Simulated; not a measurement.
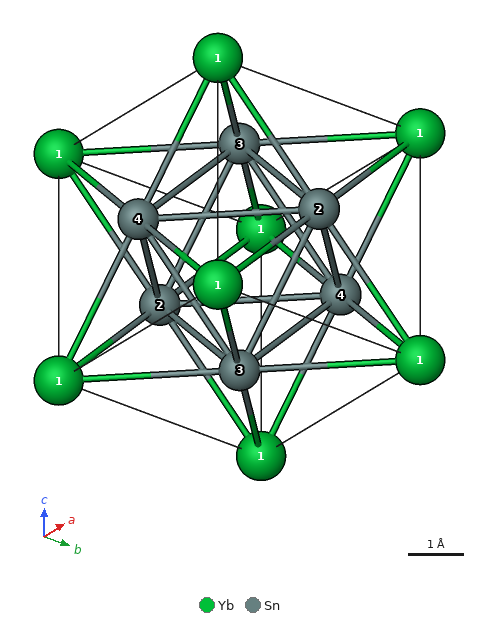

The structure (ball-and-stick view of the cell of the calculation, seen at an oblique angle; atoms are numbered from 1 in the order of the input). An atom can appear more than once, as a periodic image. Near neighbours in the periodic cell (some may lie outside the picture): Yb has 12 Sn at 3.31 Å; Sn has 8 Sn at 3.31 Å and 4 Yb at 3.31 Å.

**Single-point calculation, with input and output: YbSn3**

The run: single-point calculation of YbSn3 (Pm-3m, 4 atoms in the cell). Method and program: DFT, PBEsol, plane waves, PAW, no spin polarisation.

The structure was built on a prototype by a generator; it need not be a known phase. Figures and captions count atoms from 1; the log counts them from 0 in places.

Input file:
```yaml
crystal:
  lattice:
    - [4.6829987842, 0.0, 0.0]
    - [0.0, 4.6829987842, 0.0]
    - [0.0, 0.0, 4.6829987842]
  atoms:
    - { symbol: Yb, position: [0.0, 0.0, 0.0] }
    - { symbol: Sn, position: [0.0, 0.5, 0.5] }
    - { symbol: Sn, position: [0.5, 0.5, 0.0] }
    - { symbol: Sn, position: [0.5, 0.0, 0.5] }
basis:
  ecutwfc: 420
  ecutrho_ratio: 4
kpoints:
  mp_grid: { grid: [8, 8, 8] }
hamiltonian:
  xc: pbesol
scf:
  occupations: { method: gaussian, width: 0.05 }
  lower_state_search: light
output:
  forces: true
  stress: true
  write_density: true
  write_potential: true
  elf: true
  volumetric_format: npy
```

Machine: 4 threads of Arm Neoverse V1, 24 GiB of memory available, shared host.

Run as:
```bash
dft run input.yaml --threads 4 --pin off --max-ram 9216MiB --backend cpu --events-out ev --progress --plain --runs-dir out
```

What the program printed:
```
Engine: dft, aarch64-unknown-linux-gnu
Pseudopotentials: kind: paw
Pseudopotential: Yb, paw, valence charge 24, recommended cutoff 420 eV (normal), Yb.paw
Pseudopotential: Sn, paw, valence charge 14, recommended cutoff 420 eV (normal), Sn.paw
Functional definition: PBEsol
  exchange = pbesol_x
  correlation = pbesol_c
Crystal: 4 atoms, lattice volume = 102.700 Å³
Basis set: ecut = 420 eV, 2007 PW (Γ), exchange–correlation on 64×64×64 points (8 copies of the dense FFT grid, shifted against one another)
Bands: 40, of which v1, the nominal top of the filled ones, is band 33 counted from 1 (32 counted from 0)
Symmetry: 48 space group operations
Space group: Pm-3m (ITA 221), of the structure as read, at distance tolerance 4.7e-5 Å
k-points: 35 of 512
Non-local potential: Yb, projectors of the file, l = 0: 3, l = 1: 2, l = 2: 2, l = 3: 3
Non-local potential: Sn, projectors of the file, l = 0: 2, l = 1: 2, l = 2: 2, l = 3: 2
PAW form: soft (Blöchl's): semilocal exchange-correlation on the pseudo side does not see the compensation charge
PAW frozen core: Yb, regenerated for the run's functional, and the local potential with it (the file was generated under x = pbe(κ = 0.804, μ = 0.2195149727645171), c = pbe(β = 0.06672455060314922))
PAW frozen core: Sn, regenerated for the run's functional, and the local potential with it (the file was generated under x = pbe(κ = 0.804, μ = 0.2195149727645171), c = pbe(β = 0.06672455060314922))
PAW one-centre angular grid: Yb, 590 points (default); XC on 64 Gauss nodes
PAW one-centre angular grid: Sn, 590 points (default); XC on 64 Gauss nodes
Initial density: superposition of atomic densities (neutral atoms: chi_scale 0, normalization atom), corrected by the library's trained network
Initial wavefunctions: pseudopotential atomic-orbital guess
Functional: x = pbesol(κ = 0.804, μ = 0.12345679012345678), c = pbesol(β = 0.046)
SCF iter   1: F=—  HF=-31527.821496 eV  |F-HF|=—  |Δ(HF+E_count)|=         —  Δρ=5.48e-3  dr2=2.99e-2  ethr=1.77e-3  ⟨swp⟩=7.3  Hψ=5995  notcnv=0  defer=2
preconditioner: auto → Kerker (q_TF=auto, 2.534 Å⁻¹)  [metal: Δε(μ)=0.031 eV  Ē_g=15.977 eV  σ=0.050 eV  W_gap=0.34  n_scr=26 (ndim 8)  ℏωp=29.3 eV  f_vac=0.000  D(μ)=1.13/eV (n_scr^D=6)]
SCF iter   2: F=—  HF=-31527.816956 eV  |F-HF|=—  |Δ(HF+E_count)|=   4.54e-3  Δρ=2.96e-3  dr2=1.01e-2  ethr=4.53e-5  ⟨swp⟩=2.2  Hψ=2787  notcnv=0  defer=24
SCF iter   3: F=—  HF=-31527.815754 eV  |F-HF|=—  |Δ(HF+E_count)|=   1.20e-3  Δρ=4.12e-4  dr2=3.74e-4  ethr=1.53e-5  ⟨swp⟩=1.0  Hψ=1334  notcnv=0  defer=24
SCF iter   4: F=—  HF=-31527.815785 eV  |F-HF|=—  |Δ(HF+E_count)|=   3.02e-5  Δρ=1.57e-4  dr2=3.08e-5  ethr=5.66e-7  ⟨swp⟩=2.1  Hψ=2447  notcnv=0  defer=24
SCF iter   5: F=—  HF=-31527.815785 eV  |F-HF|=—  |Δ(HF+E_count)|=   4.91e-7  Δρ=8.77e-5  dr2=6.73e-6  ethr=4.67e-8  ⟨swp⟩=2.0  Hψ=2363  notcnv=0  defer=24
SCF iter   6: F=—  HF=-31527.815782 eV  |F-HF|=—  |Δ(HF+E_count)|=   2.72e-6  Δρ=2.87e-5  dr2=9.20e-7  ethr=1.02e-8  ⟨swp⟩=2.0  Hψ=2486  notcnv=0  defer=24
SCF iter   7: F=—  HF=-31527.815782 eV  |F-HF|=—  |Δ(HF+E_count)|=   5.79e-7  Δρ=2.12e-5  dr2=4.41e-7  ethr=1.39e-9  ⟨swp⟩=2.0  Hψ=2490  notcnv=0  defer=24
SCF iter   8: F=-31527.815782 eV  HF=-31527.815782 eV  |F-HF|=7.76e-8  |Δ(HF+E_count)|=   1.26e-7  Δρ=7.00e-6  dr2=5.34e-8  ethr=1.52e-10  ⟨swp⟩=13.3  Hψ=12752  notcnv=0
SCF 1 converged in 8 iterations: F = -31527.815782 eV  dr2 = 5.34e-8
  greatest PAW one-centre occupation: 0.996 electrons in one spin orbital (limit 2), on the Yb atom at site 0 (counted from 0), in its partial waves of l = 0
SCF converged after 8 iterations
Free energy (F): -31527.815782 eV
Harris-Foulkes:  -31527.815782 eV  (|F-HF|=7.76e-8)
Internal energy: -31527.814583 eV  (E = F + TS)
E sigma→0 (E₀):  -31527.815182 eV
Entropy (-TS):   -0.001199 eV (-0.300 meV/atom)
Fermi energy:    12.508363 eV
--- Per-component energies (eV) ---
  E_band       = -129.573042
  E_kinetic    = 920.596237
  E_local      = -8413.991161  (includes V_loc(G=0)·N_el)
  E_nonlocal   = 457.548418
  E_hartree    = 4173.317775
  E_xc         = -1303.214569
  E_vxc        = -497.904370  (∫ρ·V_xc dr)
  E_paw        = -19427.761982  (= ΣΔE_a)
  E_vpaw       = -942.482806  (= ΣTr[D̂ρ^β])
  E_aug_tail   = 0.000001  (compensation charges beyond the density's cutoff)
  E_ewald      = -7936.293015
  E_core_change = 1.983713  (= ΣΔE_core)
  E_smearing   = -0.001199  (= −TS)
  E_closure    = -0.000000  (closes the sum)
  Σ components = -31527.815782   (vs F -31527.815782, Δ=0.00e0)
--- Forces (eV/Å), atoms counted from 1 ---
  atom   1  Yb    -0.00000000     0.00000000     0.00000000
  atom   2  Sn     0.00000000     0.00000000     0.00000000
  atom   3  Sn     0.00000000    -0.00000000     0.00000000
  atom   4  Sn     0.00000000    -0.00000000    -0.00000000
  max |Σ_I F_I| component: 1.63e-28 eV/Å
--- Stress (GPa, compression-positive) ---
       -1.716714       0.000000       0.000000
        0.000000      -1.716714       0.000000
        0.000000       0.000000      -1.716714
  P = ⅓ Tr σ = -1.7167 GPa (-17.167 kbar)
--- Band table (eV; the first three rows and the last of 35) ---
  k-point 0: bands = ["-39.0534", "-11.4127", "-11.4127", "-11.4127", "-8.9369", "-8.9369", "-8.9369", "-8.9331", "-8.8096", "-8.8096", "-8.7631", "-8.7631", "-8.7631", "-8.7590", "-8.7590", "-8.6611", "-8.6611", "-8.6611", "-8.6487", "1.7136", "7.4720", "7.4720", "9.5663", "9.5663", "9.5663", "11.9065", "11.9065", "11.9065", "11.9944", "12.0643", "12.0643", "12.0643", "13.6703", "14.7869", "14.7869", "14.7869", "15.1485", "15.1485", "15.1485", "15.5731"]
  k-point 1: bands = ["-39.0534", "-11.4173", "-11.4139", "-11.4139", "-8.9355", "-8.9268", "-8.9268", "-8.9260", "-8.8084", "-8.8040", "-8.7644", "-8.7637", "-8.7613", "-8.7613", "-8.7588", "-8.6718", "-8.6718", "-8.6611", "-8.6536", "1.8291", "6.8434", "7.5424", "9.6314", "9.6314", "10.0692", "11.8923", "11.9036", "11.9036", "11.9936", "12.0602", "12.0602", "12.0625", "13.6733", "13.9709", "13.9709", "14.1033", "15.1806", "15.6088", "16.1625", "16.1625"]
  k-point 2: bands = ["-39.0533", "-11.4282", "-11.4168", "-11.4168", "-8.9322", "-8.9068", "-8.8980", "-8.8980", "-8.8056", "-8.7886", "-8.7773", "-8.7677", "-8.7584", "-8.7574", "-8.7574", "-8.7015", "-8.7015", "-8.6673", "-8.6611", "2.1692", "5.7364", "7.7357", "9.8056", "9.8056", "10.8966", "11.7984", "11.8869", "11.8869", "11.9918", "12.0460", "12.0460", "12.0639", "12.5607", "13.2318", "13.2318", "15.0506", "15.2624", "15.3773", "16.4481", "16.4481"]
  k-point 34: bands = ["-39.0529", "-11.4284", "-11.4284", "-11.4284", "-8.8772", "-8.8772", "-8.8772", "-8.8442", "-8.8427", "-8.8427", "-8.8427", "-8.7720", "-8.7720", "-8.7720", "-8.7391", "-8.7391", "-8.6631", "-8.6631", "-8.6631", "5.4512", "5.4512", "5.4512", "7.5731", "9.0162", "9.0162", "9.0162", "11.9835", "11.9835", "11.9835", "12.0112", "12.0112", "12.0112", "12.0230", "12.8790", "16.6925", "16.6925", "17.4638", "17.4638", "17.4638", "18.6858"]
```

File rho_z.tsv:
```
# z_ang	rho[e/angstrom^3]
# format = dft-planar-average/11
# lattice	4.682998784	0.000000000	0.000000000
# lattice	0.000000000	4.682998784	0.000000000
# lattice	0.000000000	0.000000000	4.682998784
# sites	4
# site	70	0.000000000	0.000000000	0.000000000
# site	50	0.000000000	2.341499392	2.341499392
# site	50	2.341499392	2.341499392	0.000000000
# site	50	2.341499392	0.000000000	2.341499392
0.000000	1.820602e0
0.146344	1.654248e0
0.292687	1.253031e0
0.439031	8.184816e-1
0.585375	4.940944e-1
0.731719	3.057907e-1
0.878062	2.136700e-1
1.024406	1.749687e-1
1.170750	1.657713e-1
1.317093	1.774135e-1
1.463437	2.118983e-1
1.609781	2.823934e-1
1.756125	4.116728e-1
1.902468	6.169387e-1
2.048812	8.774652e-1
2.195156	1.110933e0
2.341499	1.206528e0
2.487843	1.110933e0
2.634187	8.774652e-1
2.780531	6.169387e-1
2.926874	4.116728e-1
3.073218	2.823934e-1
3.219562	2.118983e-1
3.365905	1.774135e-1
3.512249	1.657713e-1
3.658593	1.749687e-1
3.804937	2.136700e-1
3.951280	3.057907e-1
4.097624	4.940944e-1
4.243968	8.184816e-1
4.390311	1.253031e0
4.536655	1.654248e0
```

File v_z.tsv:
```
# z_ang	v_es[eV]	v_tot[eV]
# format = dft-planar-average/11
# xc	pbesol
# density_cutoff_ev	1680
# datasets	Yb=:simpson_from_first_knot:soft:shift=-1272958	Sn=:simpson_from_first_knot:soft:shift=-491537
# lattice	4.682998784	0.000000000	0.000000000
# lattice	0.000000000	4.682998784	0.000000000
# lattice	0.000000000	0.000000000	4.682998784
# sites	4
# site	70	0.000000000	0.000000000	0.000000000
# site	50	0.000000000	2.341499392	2.341499392
# site	50	2.341499392	2.341499392	0.000000000
# site	50	2.341499392	0.000000000	2.341499392
0.000000	4.886744e0	-7.756058e0
0.146344	4.956304e0	-7.519409e0
0.292687	5.223705e0	-6.783880e0
0.439031	5.817065e0	-5.513658e0
0.585375	6.845775e0	-3.729166e0
0.731719	8.292739e0	-1.589101e0
0.878062	9.901606e0	5.363418e-1
1.024406	1.115932e1	2.094426e0
1.170750	1.164012e1	2.662733e0
1.317093	1.125986e1	2.158837e0
1.463437	1.019393e1	7.780559e-1
1.609781	9.037097e0	-9.152275e-1
1.756125	8.463663e0	-2.265298e0
1.902468	8.719078e0	-2.920419e0
2.048812	9.549951e0	-2.955635e0
2.195156	1.040643e1	-2.723885e0
2.341499	1.076381e1	-2.594826e0
2.487843	1.040643e1	-2.723885e0
2.634187	9.549951e0	-2.955635e0
2.780531	8.719078e0	-2.920419e0
2.926874	8.463663e0	-2.265298e0
3.073218	9.037097e0	-9.152275e-1
3.219562	1.019393e1	7.780559e-1
3.365905	1.125986e1	2.158837e0
3.512249	1.164012e1	2.662733e0
3.658593	1.115932e1	2.094426e0
3.804937	9.901606e0	5.363418e-1
3.951280	8.292739e0	-1.589101e0
4.097624	6.845775e0	-3.729166e0
4.243968	5.817065e0	-5.513658e0
4.390311	5.223705e0	-6.783880e0
4.536655	4.956304e0	-7.519409e0
```

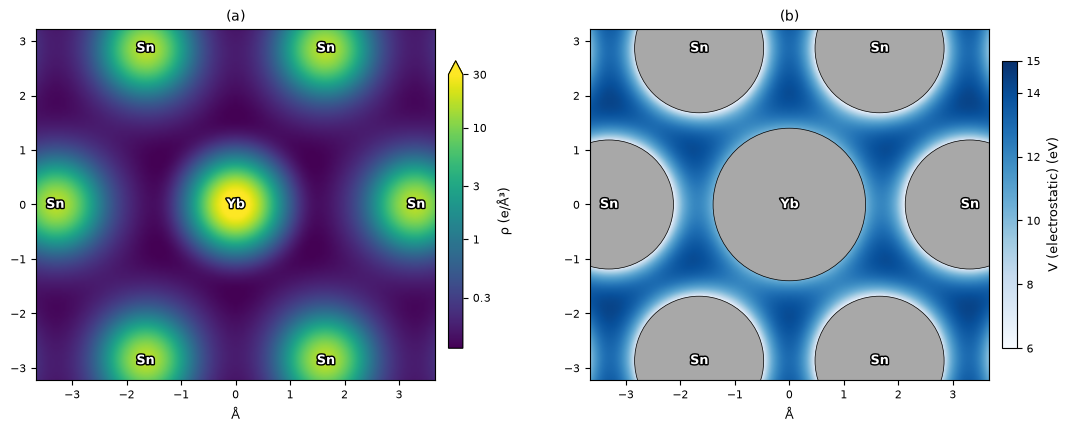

(a) valence pseudo-density; (b) electrostatic potential (local pseudopotential plus Hartree) felt by an electron on the (111) plane of the conventional cell. Grey discs, where drawn, cover atomic cores. Atoms in the plane: Yb and Sn. Yb–Sn (3.31 Å): ρ is about 0.14 e/Å³ halfway. Sn–Sn (3.31 Å): the density is about 0.16 e/Å³ at the midpoint. Away from the nuclei the density in this plane falls to 0.11 e/Å³ at its lowest. Outside the cores the potential energy rises away from the atoms and is highest about 1.9 Å from the nearest atoms; outside the discs it spans about 7 eV, and its zero is arbitrary. The fields are those of the smooth PAW valence density.

Results in brief:

```json
{"quantity": "outcome", "value": "converged"}
{"quantity": "space group (tolerance 0.01 Å)", "value": "Pm-3m (221)"}
{"quantity": "electrons treated", "value": "66"}
{"quantity": "free energy", "value": "−31527.8158 eV"}
{"quantity": "Fermi energy", "value": "12.508 eV"}
{"quantity": "pressure", "value": "−1.72 GPa"}
{"quantity": "largest force (length of the vector)", "value": "under 0.001 eV/Å"}
{"quantity": "wall time", "value": "4.5 s (CPU time 15 s)"}
{"quantity": "peak memory", "value": "0.48 GiB"}
```

Settings chosen away from the usual ones: scf.lower_state_search = "light".
